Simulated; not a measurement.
# Zr$_{2}$Cl$_{8}$ (charge +1): geometry relaxation (part 3 of 3)

The same run, continued: Zr$_{2}$Cl$_{8}$ (Zr2(Cl)8), charge +1, multiplicity 2; UKS r2SCAN-D4/def2-SVP. The geometry: r2SCAN-D4/def2-SVP start.

Geometry of the input (Å):
```
Zr -1.0860  -0.4990  -1.2468
Cl -3.3438  -0.0270  -1.4694
Cl -0.0934  0.5588  -3.0818
Cl -0.9287  -2.7361  -1.8698
Cl -0.9851  -1.0708  1.2594
Zr 1.1029  0.5527  1.4509
Cl 1.9339  -0.7487  -0.3521
Cl 1.2886  -0.2118  3.6536
Cl 2.6215  2.3191  1.5514
Cl -0.5098  1.8628  0.1046
```

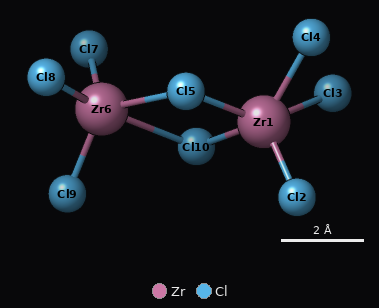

Fig. 1: The geometry at step 39 of the log (ball-and-stick view, seen on its broad side; atoms are numbered from 1 in the order of the input).

**Trajectory as extended XYZ, continued**
```
10
Properties=species:S:1:pos:R:3:forces:R:3 step=29 energy=-102714.49035
Zr   -1.3839   -0.2728   -1.2308   -0.0240  -0.0129   0.0297
Cl   -3.5301    0.4459   -0.9567    0.0502  -0.0111  -0.0050
Cl   -0.8239   -0.2124   -3.6220   -0.0015  -0.0074  -0.0189
Cl   -1.3386   -2.5227   -2.2485   -0.0034   0.0300   0.0032
Cl   -0.6358   -1.2401    0.9201   -0.0115   0.0426  -0.0347
Zr    1.3489    0.4723    1.5825    0.1159   0.0239   0.0063
Cl    3.1818   -0.4201    0.5168   -0.0761   0.0356   0.0385
Cl    1.2562   -0.4793    3.6768   -0.0047  -0.0022  -0.0233
Cl    1.7688    2.6890    2.0614   -0.0082  -0.0376   0.0045
Cl    0.1567    1.5401   -0.6997   -0.0366  -0.0610  -0.0003
10
Properties=species:S:1:pos:R:3:forces:R:3 step=30 energy=-102714.49068
Zr   -1.3808   -0.2647   -1.2364   -0.0129  -0.0020  -0.0079
Cl   -3.5203    0.4691   -0.9556    0.0321  -0.0089  -0.0120
Cl   -0.8403   -0.2309   -3.6398   -0.0138  -0.0148   0.0135
Cl   -1.3243   -2.5234   -2.2364   -0.0039   0.0263   0.0000
Cl   -0.6592   -1.2203    0.9310    0.0343   0.0620  -0.0088
Zr    1.3511    0.4618    1.6003   -0.0226  -0.0015  -0.0596
Cl    3.1811   -0.4015    0.5156   -0.0108   0.0028   0.0063
Cl    1.2898   -0.5072    3.6848   -0.0003  -0.0048  -0.0058
Cl    1.7327    2.6832    2.0689    0.0011   0.0130   0.0293
Cl    0.1701    1.5337   -0.7323   -0.0032  -0.0720   0.0449
10
Properties=species:S:1:pos:R:3:forces:R:3 step=31 energy=-102714.49228
Zr   -1.3826   -0.2728   -1.2394    0.0043  -0.0156   0.0038
Cl   -3.5162    0.4727   -0.9587   -0.0012   0.0052   0.0014
Cl   -0.8533   -0.2326   -3.6425   -0.0035  -0.0156  -0.0104
Cl   -1.3447   -2.5277   -2.2406   -0.0020   0.0094  -0.0011
Cl   -0.6438   -1.2119    0.9270   -0.0123  -0.0080   0.0146
Zr    1.3565    0.4720    1.5989   -0.0364   0.0032  -0.0443
Cl    3.1859   -0.3905    0.5161    0.0321  -0.0049  -0.0021
Cl    1.2824   -0.5054    3.6780    0.0026  -0.0266   0.0224
Cl    1.7277    2.6887    2.0977   -0.0015   0.0243  -0.0017
Cl    0.1882    1.5076   -0.7364    0.0179   0.0287   0.0174
10
Properties=species:S:1:pos:R:3:forces:R:3 step=32 energy=-102714.49425
Zr   -1.3780   -0.2647   -1.2462    0.0111   0.0337   0.0159
Cl   -3.5008    0.5132   -0.9697    0.0072  -0.0004  -0.0037
Cl   -0.8615   -0.2706   -3.6528   -0.0019  -0.0068  -0.0033
Cl   -1.3656   -2.5350   -2.2093   -0.0025  -0.0058  -0.0008
Cl   -0.6622   -1.1892    0.9392   -0.0128  -0.0130  -0.0065
Zr    1.3550    0.4618    1.5948    0.0161   0.0183   0.0291
Cl    3.2147   -0.3446    0.5180    0.0033   0.0001  -0.0060
Cl    1.3148   -0.5536    3.6595    0.0009   0.0013  -0.0145
Cl    1.6666    2.6824    2.1248   -0.0109  -0.0099  -0.0023
Cl    0.2170    1.5001   -0.7584   -0.0104  -0.0174  -0.0079
10
Properties=species:S:1:pos:R:3:forces:R:3 step=33 energy=-102714.49542
Zr   -1.3636   -0.2343   -1.2694    0.0525   0.0690  -0.0267
Cl   -3.4563    0.6240   -0.9911    0.0335  -0.0106  -0.0131
Cl   -0.9137   -0.3614   -3.6944   -0.0211  -0.0117   0.0826
Cl   -1.3986   -2.5487   -2.1286   -0.0010   0.0231  -0.0049
Cl   -0.7040   -1.1278    0.9656   -0.0012   0.0059  -0.0353
Zr    1.3537    0.4278    1.6090    0.1341   0.1326   0.1610
Cl    3.2708   -0.2351    0.5212   -0.0915   0.0261   0.0272
Cl    1.4169   -0.6694    3.6377   -0.0152   0.0831  -0.1404
Cl    1.4843    2.6639    2.1955   -0.0311  -0.2222  -0.0486
Cl    0.3106    1.4610   -0.8457   -0.0588  -0.0953  -0.0017
10
Properties=species:S:1:pos:R:3:forces:R:3 step=34 energy=-102714.49755
Zr   -1.3627   -0.2425   -1.2596    0.0119   0.0337  -0.0193
Cl   -3.4633    0.5944   -0.9849    0.0109   0.0010  -0.0028
Cl   -0.9042   -0.3352   -3.6807   -0.0079  -0.0098   0.0384
Cl   -1.3887   -2.5436   -2.1499   -0.0006  -0.0012  -0.0067
Cl   -0.6888   -1.1489    0.9582   -0.0004   0.0059  -0.0168
Zr    1.3558    0.4408    1.6053    0.0308   0.0360   0.0737
Cl    3.2493   -0.2670    0.5139   -0.0104   0.0081   0.0017
Cl    1.3825   -0.6345    3.6406    0.0016   0.0289  -0.0456
Cl    1.5299    2.6689    2.1771   -0.0135  -0.0709  -0.0123
Cl    0.2901    1.4675   -0.8200   -0.0224  -0.0316  -0.0103
10
Properties=species:S:1:pos:R:3:forces:R:3 step=35 energy=-102714.49881
Zr   -1.3501   -0.2178   -1.2681   -0.0182  -0.1347  -0.0631
Cl   -3.4355    0.6516   -0.9874   -0.0066   0.0176   0.0078
Cl   -0.9197   -0.3862   -3.6870   -0.0054   0.0353   0.0138
Cl   -1.4349   -2.5433   -2.1304   -0.0015   0.0208   0.0388
Cl   -0.6681   -1.1520    0.9468   -0.0213   0.0315  -0.0235
Zr    1.3578    0.4222    1.6213    0.0186  -0.0066   0.0321
Cl    3.2680   -0.2200    0.5180    0.0042   0.0066   0.0016
Cl    1.4254   -0.6608    3.6475    0.0033   0.0106  -0.0253
Cl    1.4356    2.6507    2.1971   -0.0081  -0.0070   0.0042
Cl    0.3214    1.4558   -0.8578    0.0349   0.0258   0.0136
10
Properties=species:S:1:pos:R:3:forces:R:3 step=36 energy=-102714.50086
Zr   -1.3433   -0.2180   -1.2785   -0.0352  -0.0639  -0.0285
Cl   -3.4122    0.6897   -0.9896    0.0072   0.0032  -0.0027
Cl   -0.9404   -0.4112   -3.6990    0.0000   0.0266   0.0081
Cl   -1.4536   -2.5517   -2.1134    0.0019   0.0196   0.0359
Cl   -0.6809   -1.1266    0.9552   -0.0097  -0.0074  -0.0115
Zr    1.3647    0.4129    1.6249    0.0125   0.0630   0.0342
Cl    3.2916   -0.1820    0.5200   -0.0145   0.0112   0.0135
Cl    1.4511   -0.6905    3.6388    0.0064   0.0108  -0.0245
Cl    1.3739    2.6416    2.2195   -0.0020  -0.0764  -0.0148
Cl    0.3492    1.4358   -0.8780    0.0333   0.0133  -0.0098
10
Properties=species:S:1:pos:R:3:forces:R:3 step=37 energy=-102714.50049 accepted=F
Zr   -1.3336   -0.2127   -1.2878   -0.0237   0.0636  -0.0089
Cl   -3.3680    0.7771   -0.9932    0.0625  -0.0331  -0.0146
Cl   -0.9802   -0.4525   -3.7098   -0.0105  -0.0145   0.0114
Cl   -1.4842   -2.5626   -2.0593   -0.0018   0.0370  -0.0034
Cl   -0.7074   -1.1038    0.9683    0.0162   0.0172  -0.0155
Zr    1.3589    0.3968    1.6240    0.1360   0.1982   0.0601
Cl    3.3309   -0.0915    0.5313   -0.1099   0.0289   0.0638
Cl    1.5077   -0.7522    3.6085   -0.0106   0.0258  -0.0407
Cl    1.2438    2.6185    2.2679    0.0010  -0.2474  -0.0818
Cl    0.4322    1.3830   -0.9499   -0.0592  -0.0757   0.0296
10
Properties=species:S:1:pos:R:3:forces:R:3 step=38 energy=-102714.50251
Zr   -1.3504   -0.2194   -1.2876    0.0311   0.0273   0.0151
Cl   -3.3990    0.7343   -0.9953    0.0055  -0.0037  -0.0026
Cl   -0.9666   -0.4251   -3.7071   -0.0047  -0.0041  -0.0112
Cl   -1.4682   -2.5577   -2.0895   -0.0075   0.0046  -0.0014
Cl   -0.6903   -1.1135    0.9518   -0.0103  -0.0319   0.0402
Zr    1.3650    0.4087    1.6292    0.0332   0.0428  -0.0259
Cl    3.3170   -0.1322    0.5389   -0.0216   0.0134   0.0161
Cl    1.4824   -0.7174    3.6266   -0.0103  -0.0035   0.0062
Cl    1.3182    2.6299    2.2421   -0.0078  -0.0564  -0.0153
Cl    0.3917    1.3922   -0.9091   -0.0076   0.0114  -0.0213
10
Properties=species:S:1:pos:R:3:forces:R:3 step=39 energy=-102714.50323
Zr   -1.3300   -0.2158   -1.2876   -0.0481   0.0866   0.0192
Cl   -3.3575    0.7867   -0.9945    0.0464  -0.0264  -0.0056
Cl   -0.9995   -0.4498   -3.7106    0.0018  -0.0232  -0.0179
Cl   -1.4998   -2.5611   -2.0585    0.0004   0.0078  -0.0153
Cl   -0.7076   -1.1074    0.9679    0.0345   0.0152  -0.0129
Zr    1.3667    0.3918    1.6219    0.0641   0.0904  -0.0245
Cl    3.3555   -0.0679    0.5543   -0.0624   0.0106   0.0270
Cl    1.5054   -0.7521    3.6055   -0.0018  -0.0136   0.0307
Cl    1.2252    2.6038    2.2546   -0.0020  -0.0777  -0.0185
Cl    0.4417    1.3718   -0.9529   -0.0331  -0.0698   0.0177
10
Properties=species:S:1:pos:R:3:forces:R:3 step=40 energy=-102714.50443
Zr   -1.3322   -0.2093   -1.2940   -0.0272   0.0102   0.0046
Cl   -3.3549    0.7996   -0.9943    0.0377  -0.0168  -0.0029
Cl   -1.0058   -0.4642   -3.7168   -0.0017  -0.0030  -0.0053
Cl   -1.5165   -2.5605   -2.0595   -0.0001   0.0265   0.0074
Cl   -0.6920   -1.1039    0.9591    0.0057  -0.0051  -0.0014
Zr    1.3733    0.3910    1.6310    0.0446   0.0799  -0.0275
Cl    3.3610   -0.0565    0.5558   -0.0553   0.0143   0.0357
Cl    1.5145   -0.7559    3.6133    0.0009  -0.0070   0.0141
Cl    1.2021    2.6012    2.2650    0.0033  -0.0847  -0.0279
Cl    0.4505    1.3585   -0.9597   -0.0080  -0.0144   0.0032
10
Properties=species:S:1:pos:R:3:forces:R:3 step=42 energy=-102714.50631
Zr   -1.3195   -0.2151   -1.3018    0.0258   0.0164  -0.0025
Cl   -3.3029    0.8487   -0.9498    0.0024   0.0016   0.0024
Cl   -1.0604   -0.4727   -3.7374   -0.0043   0.0018   0.0322
Cl   -1.5920   -2.5523   -2.0634   -0.0014  -0.0117  -0.0070
Cl   -0.6542   -1.1340    0.9378   -0.0193  -0.0053  -0.0238
Zr    1.3813    0.3849    1.6292    0.0252   0.0093   0.0116
Cl    3.4156    0.0174    0.6179   -0.0135   0.0049   0.0087
Cl    1.5133   -0.7580    3.6169   -0.0007   0.0081  -0.0108
Cl    1.1034    2.5826    2.2514   -0.0002  -0.0118  -0.0058
Cl    0.5154    1.2986   -1.0008   -0.0139  -0.0133  -0.0049
10
Properties=species:S:1:pos:R:3:forces:R:3 step=43 energy=-102714.50665
Zr   -1.3085   -0.2174   -1.3081    0.0243   0.0236  -0.0156
Cl   -3.2588    0.8948   -0.9136    0.0263  -0.0104  -0.0043
Cl   -1.1029   -0.4822   -3.7503   -0.0064   0.0054   0.0541
Cl   -1.6497   -2.5481   -2.0639   -0.0007  -0.0034  -0.0058
Cl   -0.6301   -1.1571    0.9201   -0.0148   0.0041  -0.0245
Zr    1.3870    0.3772    1.6293    0.0564   0.0382   0.0133
Cl    3.4575    0.0809    0.6628   -0.0565   0.0083   0.0268
Cl    1.5173   -0.7625    3.6197   -0.0025   0.0155  -0.0285
Cl    1.0175    2.5660    2.2428    0.0065  -0.0538  -0.0194
Cl    0.5706    1.2484   -1.0388   -0.0327  -0.0275   0.0040
10
Properties=species:S:1:pos:R:3:forces:R:3 step=44 energy=-102714.50707
Zr   -1.3066   -0.2204   -1.3065    0.0101   0.0220  -0.0069
Cl   -3.2546    0.8936   -0.9094    0.0142  -0.0063  -0.0022
Cl   -1.1038   -0.4773   -3.7477   -0.0024   0.0036   0.0341
Cl   -1.6509   -2.5486   -2.0691   -0.0006  -0.0092  -0.0041
Cl   -0.6276   -1.1608    0.9192   -0.0087  -0.0010  -0.0162
Zr    1.3880    0.3789    1.6287    0.0232   0.0117   0.0042
Cl    3.4571    0.0783    0.6648   -0.0277   0.0062   0.0147
Cl    1.5124   -0.7596    3.6197    0.0002   0.0125  -0.0155
Cl    1.0176    2.5679    2.2347    0.0054  -0.0242  -0.0041
Cl    0.5683    1.2481   -1.0343   -0.0137  -0.0153  -0.0041
10
Properties=species:S:1:pos:R:3:forces:R:3 step=45 energy=-102714.50681 accepted=F
Zr   -1.3082   -0.2245   -1.3049   -0.0163  -0.0151  -0.0285
Cl   -3.2520    0.8952   -0.9063    0.0036   0.0002   0.0006
Cl   -1.1031   -0.4799   -3.7451   -0.0005   0.0030   0.0201
Cl   -1.6668   -2.5518   -2.0754    0.0014   0.0084   0.0016
Cl   -0.6286   -1.1715    0.9099    0.0424   0.0269   0.0220
Zr    1.3934    0.3851    1.6272   -0.0468  -0.0310  -0.0303
Cl    3.4683    0.0936    0.6782   -0.0078   0.0026   0.0034
Cl    1.5034   -0.7607    3.6140    0.0037   0.0078  -0.0046
Cl    1.0268    2.5713    2.2388    0.0004  -0.0060  -0.0010
Cl    0.5668    1.2433   -1.0364    0.0199   0.0031   0.0169
10
Properties=species:S:1:pos:R:3:forces:R:3 step=46 energy=-102714.50712
Zr   -1.3060   -0.2207   -1.3031   -0.0032  -0.0113  -0.0166
Cl   -3.2516    0.8950   -0.9050   -0.0052   0.0067   0.0037
Cl   -1.1019   -0.4719   -3.7408   -0.0020  -0.0008  -0.0013
Cl   -1.6508   -2.5487   -2.0713   -0.0030  -0.0046  -0.0047
Cl   -0.6289   -1.1711    0.9149    0.0017   0.0061   0.0029
Zr    1.3827    0.3787    1.6226    0.0135  -0.0017   0.0206
Cl    3.4536    0.0806    0.6680    0.0106  -0.0006  -0.0055
Cl    1.5110   -0.7503    3.6176   -0.0049  -0.0072  -0.0010
Cl    1.0204    2.5654    2.2341   -0.0061   0.0111  -0.0048
Cl    0.5716    1.2431   -1.0370   -0.0014   0.0023   0.0067
10
Properties=species:S:1:pos:R:3:forces:R:3 step=47 energy=-102714.50720
Zr   -1.3051   -0.2277   -1.3091   -0.0067   0.0020   0.0031
Cl   -3.2296    0.9176   -0.8878    0.0054  -0.0046  -0.0026
Cl   -1.1241   -0.4759   -3.7478    0.0018   0.0020  -0.0120
Cl   -1.6862   -2.5510   -2.0818   -0.0010   0.0071   0.0093
Cl   -0.6136   -1.1772    0.9025   -0.0015  -0.0258   0.0311
Zr    1.3918    0.3791    1.6261   -0.0083   0.0051  -0.0151
Cl    3.4793    0.1161    0.6963    0.0001   0.0008  -0.0011
Cl    1.5102   -0.7531    3.6193   -0.0029  -0.0087   0.0060
Cl    0.9851    2.5607    2.2294   -0.0017  -0.0021  -0.0044
Cl    0.5922    1.2115   -1.0471    0.0148   0.0241  -0.0143
10
Properties=species:S:1:pos:R:3:forces:R:3 step=48 energy=-102714.50736
Zr   -1.2956   -0.2282   -1.3062   -0.0292   0.0180  -0.0011
Cl   -3.2127    0.9283   -0.8765    0.0254  -0.0175  -0.0072
Cl   -1.1321   -0.4777   -3.7477    0.0018   0.0009   0.0056
Cl   -1.6986   -2.5485   -2.0766    0.0024   0.0096   0.0067
Cl   -0.6093   -1.1861    0.9059    0.0105   0.0066  -0.0090
Zr    1.3924    0.3767    1.6240    0.0055   0.0209  -0.0165
Cl    3.4876    0.1304    0.7025   -0.0259   0.0017   0.0120
Cl    1.5042   -0.7619    3.6144    0.0059   0.0065   0.0050
Cl    0.9584    2.5574    2.2175    0.0062  -0.0304   0.0012
Cl    0.6058    1.2095   -1.0572   -0.0026  -0.0162   0.0032
10
Properties=species:S:1:pos:R:3:forces:R:3 step=49 energy=-102714.50753
Zr   -1.2992   -0.2257   -1.3065   -0.0093   0.0039  -0.0024
Cl   -3.2222    0.9214   -0.8836    0.0091  -0.0051  -0.0016
Cl   -1.1263   -0.4759   -3.7466    0.0004   0.0002  -0.0002
Cl   -1.6884   -2.5479   -2.0751   -0.0004   0.0031   0.0021
Cl   -0.6114   -1.1830    0.9056    0.0011   0.0001   0.0009
Zr    1.3898    0.3771    1.6240    0.0055   0.0066  -0.0035
Cl    3.4791    0.1187    0.6952   -0.0068   0.0016   0.0039
Cl    1.5080   -0.7565    3.6170    0.0009  -0.0001   0.0024
Cl    0.9710    2.5581    2.2232    0.0008  -0.0085  -0.0012
Cl    0.5996    1.2138   -1.0530   -0.0013  -0.0018  -0.0004
```

**Key numbers**

| quantity | value |
| --- | --- |
| outcome | converged |
| total energy | −102714.5076 eV |
| mean-field energy | −102714.3382 eV |
| dispersion energy | −0.1694 eV |
| ⟨S²⟩ | 0.755 |
| HOMO (either spin) | −12.09 eV |
| LUMO (either spin) | −11.65 eV |
| largest force (length of the vector) at the end | 0.011 eV/Å |
| hardware | 2 CPU threads and a GPU, shared host |
| wall time | 3.1 min (CPU time 3.2 min) |
| peak memory | 0.95 GiB |

Hardware used: one NVIDIA H100 GPU, with 2 threads of AMD EPYC 7R13. The machine and GPU were shared with other jobs. The program was a development build.
